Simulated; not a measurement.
AlNH3Cl: molecular dynamics (part 1 of 2)

System: AlNH3Cl.
Method: RKS PBE-D4/def2-SVP.

One setting was made poor on purpose. It belongs to a series of runs on one base structure; here: dynamics from the start. Figures and captions count atoms from 1; the log counts them from 0 in places.

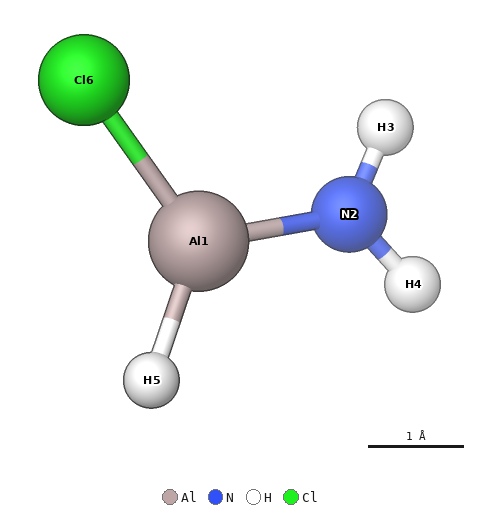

Figure 1. The input geometry (ball-and-stick view, seen at a tilt; atoms are numbered from 1 in the order of the input). Sticks mark near contacts. Bond lengths as drawn: Al–Cl 2.12 Å, Al–H 1.58 Å, Al–N 1.77 Å and H–N 1.02 Å.

Input:
```yaml
crystal:
  periodic: [false, false, false]
  atoms:
    - { symbol: Al, position_ang: [0.000469, 0.012024, 0.03983] }
    - { symbol: "N", position_ang: [-0.023603, -0.001636, 1.814612] }
    - { symbol: H, position_ang: [-0.863968, -0.063722, 2.393917] }
    - { symbol: H, position_ang: [0.809289, 0.052043, 2.405556] }
    - { symbol: H, position_ang: [1.361425, 0.111991, -0.765611] }
    - { symbol: Cl, position_ang: [-1.863813, -0.110699, -0.963304] }
basis:
  gaussian: { orbitals: def2-SVP }
hamiltonian:
  xc: pbe
  dispersion: d4
md:
  timestep: 3.0
  n_steps: 40
  ensemble: nvt_langevin
  temperature: 400.0
  initial_velocities: maxwell_boltzmann
  seed: 356954
  friction: 0.01
```

Run on 1 thread of Intel Xeon @ 2.50GHz (Skylake/Cascade Lake), 32 GiB of memory available, shared host.

Launched with:
```bash
dft run input.yaml --threads 1 --pin off --max-ram 2048MiB --backend cpu --events-out ev --progress --plain --runs-dir out
```

The program's output:
```
Engine: dft, x86_64-unknown-linux-gnu
Functional definition: PBE
  parameter kappa = 0.804
  parameter beta = 0.06672455060314922
  exchange = pbe_x(kappa = kappa, mu = beta*pi^2/3)
  correlation = pbe_c(beta = beta)
734 factors; their error is unknown
mean field evaluation 1: about -20634.3322 eV, gradient 6.5e1 eV
mean field evaluation 2: about -20586.7845 eV, gradient 1.3e2 eV
mean field evaluation 4: about -20642.9933 eV, gradient 8.9e0 eV
mean field evaluation 8: about -20643.2065 eV, gradient 1.2e-1 eV
mean field evaluation 16: about -20643.1649 eV, gradient 6.7e-5 eV
mean field -20643.16491490 eV, -758.6223181830 hartree, gradient 6.7e-5 eV, S^2 0.000000; 0 other end points of the search recorded, 0 dependent functions left out
the calculation of the forces begins
reference -20643.16494982 eV, -758.6223194661 hartree; 20, 20 occupied and 45, 45 virtual orbitals, 734 factors
md step     0: t =     0.00 fs  T =   333.3 K  F+E_penalty+E_count = -20643.26268924 eV  E_kin = 0.258520 eV  (25 SCF iters)
these checks for a lower state are left out or cut short: starts, cluster_reference, orbital_swaps, neighbouring_geometries, increment
734 factors; their error is unknown
mean field -20643.07767717 eV, -758.6191122552 hartree, gradient 6.5e-6 eV, S^2 0.000000; 0 other end points of the search recorded, 0 dependent functions left out
[... from here on the field's lines of each further geometry are left out, up to the last ...]
md step     1: t =     3.00 fs  T =   225.9 K  F+E_penalty+E_count = -20643.17533327 eV  E_kin = 0.175193 eV  (27 SCF iters, 7 dispersion substeps)
md step     2: t =     6.00 fs  T =   251.3 K  F+E_penalty+E_count = -20643.12614596 eV  E_kin = 0.194918 eV  (27 SCF iters, 7 dispersion substeps)
md step     3: t =     9.00 fs  T =   235.4 K  F+E_penalty+E_count = -20643.00741774 eV  E_kin = 0.182572 eV  (26 SCF iters, 7 dispersion substeps)
md step     4: t =    12.00 fs  T =   192.5 K  F+E_penalty+E_count = -20643.06080746 eV  E_kin = 0.149295 eV  (27 SCF iters, 7 dispersion substeps)
md step     5: t =    15.00 fs  T =   146.9 K  F+E_penalty+E_count = -20643.00492841 eV  E_kin = 0.113966 eV  (26 SCF iters, 7 dispersion substeps)
md step     6: t =    18.00 fs  T =   157.8 K  F+E_penalty+E_count = -20642.93040850 eV  E_kin = 0.122415 eV  (27 SCF iters, 7 dispersion substeps)
md step     7: t =    21.00 fs  T =   137.1 K  F+E_penalty+E_count = -20642.94812867 eV  E_kin = 0.106316 eV  (27 SCF iters, 7 dispersion substeps)
md step     8: t =    24.00 fs  T =   160.6 K  F+E_penalty+E_count = -20642.96452272 eV  E_kin = 0.124539 eV  (27 SCF iters, 7 dispersion substeps)
md step     9: t =    27.00 fs  T =   189.2 K  F+E_penalty+E_count = -20643.05087607 eV  E_kin = 0.146754 eV  (26 SCF iters, 7 dispersion substeps)
md step    10: t =    30.00 fs  T =   271.6 K  F+E_penalty+E_count = -20643.11843818 eV  E_kin = 0.210641 eV  (26 SCF iters, 7 dispersion substeps)
md step    11: t =    33.00 fs  T =   273.1 K  F+E_penalty+E_count = -20643.06743959 eV  E_kin = 0.211768 eV  (27 SCF iters, 7 dispersion substeps)
md step    12: t =    36.00 fs  T =   292.5 K  F+E_penalty+E_count = -20643.04519205 eV  E_kin = 0.226847 eV  (27 SCF iters, 7 dispersion substeps)
md step    13: t =    39.00 fs  T =   218.4 K  F+E_penalty+E_count = -20642.92717243 eV  E_kin = 0.169395 eV  (27 SCF iters, 7 dispersion substeps)
md step    14: t =    42.00 fs  T =   299.5 K  F+E_penalty+E_count = -20643.16064103 eV  E_kin = 0.232307 eV  (27 SCF iters, 7 dispersion substeps)
md step    15: t =    45.00 fs  T =   404.2 K  F+E_penalty+E_count = -20642.99319157 eV  E_kin = 0.313512 eV  (26 SCF iters, 7 dispersion substeps)
md step    16: t =    48.00 fs  T =   345.8 K  F+E_penalty+E_count = -20642.15463554 eV  E_kin = 0.268223 eV  (58 SCF iters, 7 dispersion substeps)
md step    17: t =    51.00 fs  T =   944.2 K  F+E_penalty+E_count = -20642.68843002 eV  E_kin = 0.732301 eV  (27 SCF iters, 7 dispersion substeps)
md step    18: t =    54.00 fs  T = 28944.8 K  F+E_penalty+E_count = -20636.59998687 eV  E_kin = 22.448446 eV  (27 SCF iters, 9 dispersion substeps)
md step    19: t =    57.00 fs  T = 137469.5 K  F+E_penalty+E_count = -20636.15234470 eV  E_kin = 106.615837 eV  (52 SCF iters, 33 dispersion substeps)
md step    20: t =    60.00 fs  T = 129686.3 K  F+E_penalty+E_count = -20635.46378994 eV  E_kin = 100.579543 eV  (44 SCF iters, 67 dispersion substeps)
md step    21: t =    63.00 fs  T = 121818.9 K  F+E_penalty+E_count = -20635.58087560 eV  E_kin = 94.477879 eV  (43 SCF iters, 67 dispersion substeps)
md step    22: t =    66.00 fs  T = 114859.2 K  F+E_penalty+E_count = -20635.39681239 eV  E_kin = 89.080178 eV  (45 SCF iters, 67 dispersion substeps)
md step    23: t =    69.00 fs  T = 106437.0 K  F+E_penalty+E_count = -20635.02995123 eV  E_kin = 82.548257 eV  (40 SCF iters, 67 dispersion substeps)
md step    24: t =    72.00 fs  T = 99520.7 K  F+E_penalty+E_count = -20634.34159297 eV  E_kin = 77.184249 eV  (38 SCF iters, 67 dispersion substeps)
md step    25: t =    75.00 fs  T = 92724.5 K  F+E_penalty+E_count = -20633.67545829 eV  E_kin = 71.913380 eV  (40 SCF iters, 67 dispersion substeps)
md step    26: t =    78.00 fs  T = 87209.3 K  F+E_penalty+E_count = -20633.46579797 eV  E_kin = 67.636012 eV  (33 SCF iters, 67 dispersion substeps)
md step    27: t =    81.00 fs  T = 82069.0 K  F+E_penalty+E_count = -20633.38869395 eV  E_kin = 63.649451 eV  (39 SCF iters, 67 dispersion substeps)
md step    28: t =    84.00 fs  T = 75420.9 K  F+E_penalty+E_count = -20632.84202800 eV  E_kin = 58.493460 eV  (38 SCF iters, 67 dispersion substeps)
md step    29: t =    87.00 fs  T = 69859.7 K  F+E_penalty+E_count = -20632.66731647 eV  E_kin = 54.180409 eV  (39 SCF iters, 67 dispersion substeps)
md step    30: t =    90.00 fs  T = 65432.9 K  F+E_penalty+E_count = -20633.16940689 eV  E_kin = 50.747110 eV  (40 SCF iters, 67 dispersion substeps)
md step    31: t =    93.00 fs  T = 61193.5 K  F+E_penalty+E_count = -20633.08403729 eV  E_kin = 47.459216 eV  (39 SCF iters, 67 dispersion substeps)
md step    32: t =    96.00 fs  T = 57910.1 K  F+E_penalty+E_count = -20632.71270142 eV  E_kin = 44.912768 eV  (122 SCF iters, 67 dispersion substeps)
md step    33: t =    99.00 fs  T = 55144.8 K  F+E_penalty+E_count = -20633.29119193 eV  E_kin = 42.768118 eV  (35 SCF iters, 59 dispersion substeps)
md step    34: t =   102.00 fs  T = 55353.9 K  F+E_penalty+E_count = -20631.61646442 eV  E_kin = 42.930267 eV  (39 SCF iters, 59 dispersion substeps)
md step    35: t =   105.00 fs  T = 67557.9 K  F+E_penalty+E_count = -20629.42036536 eV  E_kin = 52.395208 eV  (49 SCF iters, 59 dispersion substeps)
md step    36: t =   108.00 fs  T = 63425.4 K  F+E_penalty+E_count = -20628.74806098 eV  E_kin = 49.190171 eV  (52 SCF iters, 59 dispersion substeps)
md step    37: t =   111.00 fs  T = 59026.4 K  F+E_penalty+E_count = -20629.01597309 eV  E_kin = 45.778530 eV  (46 SCF iters, 59 dispersion substeps)
md step    38: t =   114.00 fs  T = 55976.4 K  F+E_penalty+E_count = -20629.41521535 eV  E_kin = 43.413061 eV  (49 SCF iters, 59 dispersion substeps)
md step    39: t =   117.00 fs  T = 53170.9 K  F+E_penalty+E_count = -20629.57668398 eV  E_kin = 41.237186 eV  (50 SCF iters, 59 dispersion substeps)
the calculation of the forces begins
reference -20629.31129239 eV, -758.1132069459 hartree; 20, 20 occupied and 45, 45 virtual orbitals, 734 factors
734 factors; their error is unknown
mean field evaluation 416: about -20620.5998 eV, gradient 4.5e1 eV
mean field evaluation 448: about -20629.2524 eV, gradient 3.0e0 eV
mean field evaluation 480: about -20629.3112 eV, gradient 2.3e-3 eV
mean field -20629.31121826 eV, -758.1132042218 hartree, gradient 2.9e-5 eV, S^2 0.000000; 9 other end points of the search recorded, 0 dependent functions left out
the calculation of the forces begins
reference -20629.31129239 eV, -758.1132069459 hartree; 20, 20 occupied and 45, 45 virtual orbitals, 734 factors
md step    40: t =   120.00 fs  T = 50432.8 K  F+E_penalty+E_count = -20629.38739029 eV  E_kin = 39.113647 eV  (437 SCF iters, 59 dispersion substeps)
```

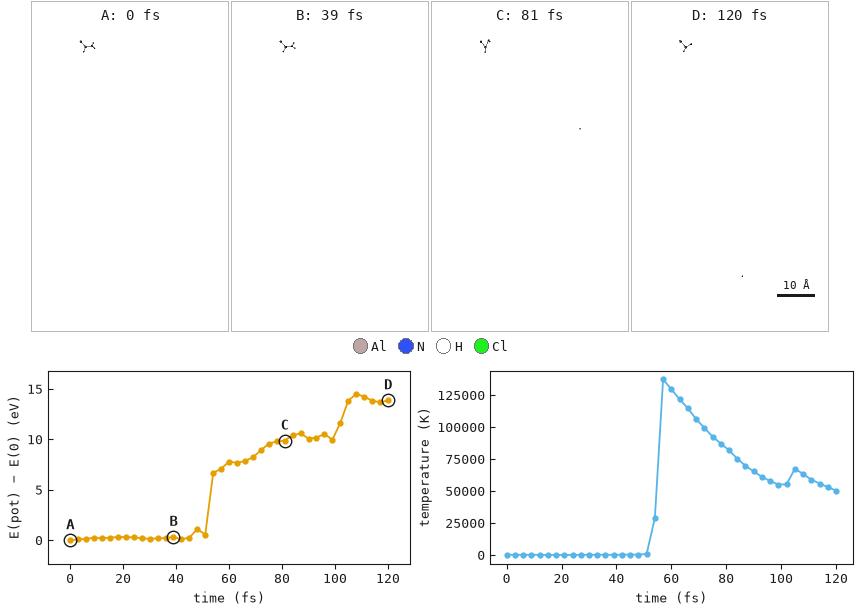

Figure 2. Frames of the molecular dynamics (ball-and-stick, seen at a tilt) above the curves, on which the letters mark them. The trajectory kept here has 41 frames over 120 fs. The temperature starts at 333 K, ranges from 137 to 137469 K and averages 77344 K over the second half. The potential energy ends 13.875 eV above its first value. After an unweighted best fit of the last frame on the first, the root-mean-square displacement is 26.09 Å, and H4 has moved furthest (57.83 Å).

```
Total energy: -20629.38746442 eV, -758.1160062163 hartree
Atom 0 at    -1.007694    -0.073793     0.280377 Å, force     0.433301    -0.637605    -2.856427 eV/Å
Atom 1 at    -2.297330     0.441833     1.291350 Å, force    -2.231641     0.665083     1.509532 eV/Å
Atom 2 at    -6.296892    -7.402408    -2.325421 Å, force    -0.000011     0.000211     0.000009 eV/Å
Atom 3 at    56.053576    -4.425541    40.943952 Å, force     0.000001    -0.000000    -0.000001 eV/Å
Atom 4 at     0.494666     0.000565     0.255245 Å, force     1.314135    -0.131465     0.083953 eV/Å
Atom 5 at    -2.130890    -0.321660    -1.681834 Å, force     0.484216     0.103777     1.262934 eV/Å
Dipole moment:     0.907242    -0.308158     0.397897 e Å
```

Trajectory as extended XYZ (Å, eV, eV/Å), 41 frames, from step=0 to step=40:
```
6
Properties=species:S:1:pos:R:3:forces:R:3 step=0 time_fs=0.0 energy=-20643.26269 temperature=333.3
Al    0.0005    0.0120    0.0398    0.0035   0.0002   0.0060
N    -0.0236   -0.0016    1.8146   -0.0024  -0.0001  -0.0018
H    -0.8640   -0.0637    2.3939    0.0003  -0.0001   0.0010
H     0.8093    0.0520    2.4056   -0.0003   0.0001   0.0005
H     1.3614    0.1120   -0.7656   -0.0020  -0.0002  -0.0042
Cl   -1.8638   -0.1107   -0.9633    0.0008   0.0001  -0.0015
6
Properties=species:S:1:pos:R:3:forces:R:3 step=1 time_fs=3.0 energy=-20643.17533 temperature=225.9
Al   -0.0130    0.0081    0.0329   -0.0678  -0.0138   0.7570
N    -0.0183   -0.0163    1.8266    1.0920   0.2775   0.1574
H    -0.8675   -0.0120    2.4172    0.6819   0.0192  -0.0301
H     0.9089    0.1341    2.3372   -1.7455  -0.2707  -0.4724
H     1.3425    0.1027   -0.7274    0.3298   0.0153  -0.2340
Cl   -1.8586   -0.1056   -0.9616   -0.2905  -0.0274  -0.1779
6
Properties=species:S:1:pos:R:3:forces:R:3 step=2 time_fs=6.0 energy=-20643.12615 temperature=251.3
Al   -0.0287    0.0055    0.0280    0.2609  -0.0406   1.2330
N    -0.0080   -0.0287    1.8398   -1.3874  -0.4893  -2.7241
H    -0.8014    0.0381    2.4490   -0.5302   0.0500   0.6408
H     0.8458    0.2053    2.2470    2.0017   0.5161   1.4194
H     1.3485    0.0833   -0.7081    0.2380   0.0131  -0.2135
Cl   -1.8547   -0.1008   -0.9595   -0.5831  -0.0494  -0.3556
6
Properties=species:S:1:pos:R:3:forces:R:3 step=3 time_fs=9.0 energy=-20643.00742 temperature=235.4
Al   -0.0477    0.0018    0.0243    0.9330   0.0165   1.3219
N    -0.0074   -0.0413    1.8354    1.6946   1.2949   1.0438
H    -0.7837    0.1012    2.5289    0.8121  -0.1777  -0.7428
H     0.9456    0.3343    2.2748   -2.4659  -1.0511  -0.9478
H     1.3695    0.0598   -0.6854   -0.0562  -0.0039  -0.1156
Cl   -1.8533   -0.0975   -0.9568   -0.9177  -0.0788  -0.5595
6
Properties=species:S:1:pos:R:3:forces:R:3 step=4 time_fs=12.0 energy=-20643.06081 temperature=192.5
Al   -0.0665   -0.0010    0.0222    1.4438  -0.0206   1.4780
N     0.0001   -0.0480    1.8375   -0.3373   0.1002  -1.0505
H    -0.6994    0.1504    2.5413   -0.8056  -0.1695   0.0929
H     0.8255    0.3806    2.2169    1.1840   0.1788   0.2730
H     1.3873    0.0335   -0.6587   -0.3010   0.0055  -0.0660
Cl   -1.8549   -0.0980   -0.9559   -1.1839  -0.0944  -0.7275
6
Properties=species:S:1:pos:R:3:forces:R:3 step=5 time_fs=15.0 energy=-20643.00493 temperature=146.9
Al   -0.0802   -0.0025    0.0230    1.5505  -0.0792   1.4645
N     0.0050   -0.0601    1.8348   -0.2973   0.5259  -0.3142
H    -0.6807    0.1871    2.5528   -0.6275  -0.3578  -0.2396
H     0.8102    0.4513    2.1824    0.9500  -0.0263   0.0263
H     1.3816   -0.0017   -0.6336   -0.2734   0.0335  -0.1311
Cl   -1.8593   -0.1002   -0.9579   -1.3023  -0.0962  -0.8057
6
Properties=species:S:1:pos:R:3:forces:R:3 step=6 time_fs=18.0 energy=-20642.93041 temperature=157.8
Al   -0.0897   -0.0060    0.0283    1.2055  -0.1205   1.3813
N     0.0096   -0.0708    1.8346    1.5079   2.0371   0.6999
H    -0.7114    0.2143    2.5207   -0.0118  -0.3681  -0.3813
H     0.8733    0.5345    2.1441   -1.5277  -1.5053  -0.5870
H     1.3433   -0.0257   -0.6163    0.1064   0.0425  -0.3296
Cl   -1.8667   -0.1019   -0.9612   -1.2803  -0.0857  -0.7832
6
Properties=species:S:1:pos:R:3:forces:R:3 step=7 time_fs=21.0 energy=-20642.94813 temperature=137.1
Al   -0.0950   -0.0126    0.0382    0.8887  -0.2489   1.1232
N     0.0241   -0.0684    1.8425   -1.7563  -0.9493  -1.5310
H    -0.7328    0.2148    2.4489   -0.6032  -0.0540   0.4341
H     0.7896    0.4914    2.0682    2.3276   1.2624   0.9877
H     1.3178   -0.0320   -0.6290    0.2371   0.0542  -0.3695
Cl   -1.8771   -0.1040   -0.9650   -1.0940  -0.0643  -0.6446
6
Properties=species:S:1:pos:R:3:forces:R:3 step=8 time_fs=24.0 energy=-20642.96452 temperature=160.6
Al   -0.0955   -0.0219    0.0500    1.1947  -0.1970   0.3157
N     0.0250   -0.0734    1.8422    1.4653   1.6336   0.0131
H    -0.7921    0.2034    2.4029    0.2757  -0.0207   0.2077
H     0.8905    0.5553    2.0863   -1.8511  -1.3973  -0.0338
H     1.3388   -0.0261   -0.6760   -0.2811   0.0368  -0.0614
Cl   -1.8902   -0.1046   -0.9684   -0.8035  -0.0554  -0.4413
6
Properties=species:S:1:pos:R:3:forces:R:3 step=9 time_fs=27.0 energy=-20643.05088 temperature=189.2
Al   -0.0926   -0.0305    0.0622    1.1887  -0.1729  -0.3507
N     0.0290   -0.0681    1.8452   -0.3498  -0.2131  -1.0280
H    -0.8025    0.1886    2.3590   -0.3476   0.1339   0.6833
H     0.8255    0.4948    2.1074    0.5579   0.2962   0.7104
H     1.3499   -0.0055   -0.7211   -0.5998   0.0053   0.1795
Cl   -1.9050   -0.1038   -0.9717   -0.4494  -0.0493  -0.1945
6
Properties=species:S:1:pos:R:3:forces:R:3 step=10 time_fs=30.0 energy=-20643.11844 temperature=271.6
Al   -0.0869   -0.0380    0.0741    0.6451  -0.0350  -0.7169
N     0.0266   -0.0639    1.8431   -0.9929   0.0442  -0.2098
H    -0.8207    0.1830    2.3677    0.1410  -0.1431   0.2417
H     0.8123    0.4587    2.1992    0.6409   0.2299   0.5410
H     1.3146    0.0268   -0.7301   -0.3516  -0.0417   0.0856
Cl   -1.9213   -0.1064   -0.9756   -0.0824  -0.0544   0.0584
6
Properties=species:S:1:pos:R:3:forces:R:3 step=11 time_fs=33.0 energy=-20643.06744 temperature=273.1
Al   -0.0798   -0.0459    0.0838   -0.1466   0.0963  -0.8656
N     0.0145   -0.0598    1.8387    0.9139   1.5534   1.9987
H    -0.8334    0.1690    2.3954    0.4472  -0.3130  -0.1572
H     0.8493    0.4406    2.3336   -1.6370  -1.2147  -1.0603
H     1.2630    0.0600   -0.7226    0.1772  -0.0596  -0.1919
Cl   -1.9377   -0.1125   -0.9800    0.2452  -0.0623   0.2762
6
Properties=species:S:1:pos:R:3:forces:R:3 step=12 time_fs=36.0 energy=-20643.04519 temperature=292.5
Al   -0.0723   -0.0541    0.0908   -0.6478   0.1054  -0.7759
N     0.0087   -0.0479    1.8462   -2.2013  -0.8060  -1.2937
H    -0.8070    0.1304    2.4084   -0.9366  -0.1566   0.3598
H     0.7365    0.3048    2.3666    2.8786   0.9698   1.5147
H     1.2345    0.0769   -0.7394    0.3856  -0.0575  -0.2677
Cl   -1.9524   -0.1204   -0.9837    0.5215  -0.0551   0.4628
```

Time and hardware: the PBE-D4/def2-SVP dynamics run behind this (6 atoms in its input) took 83 s of wall time on one thread of Intel Xeon Platinum 8259CL (Skylake/Cascade Lake). The machine was shared with other jobs. The program was a development build.
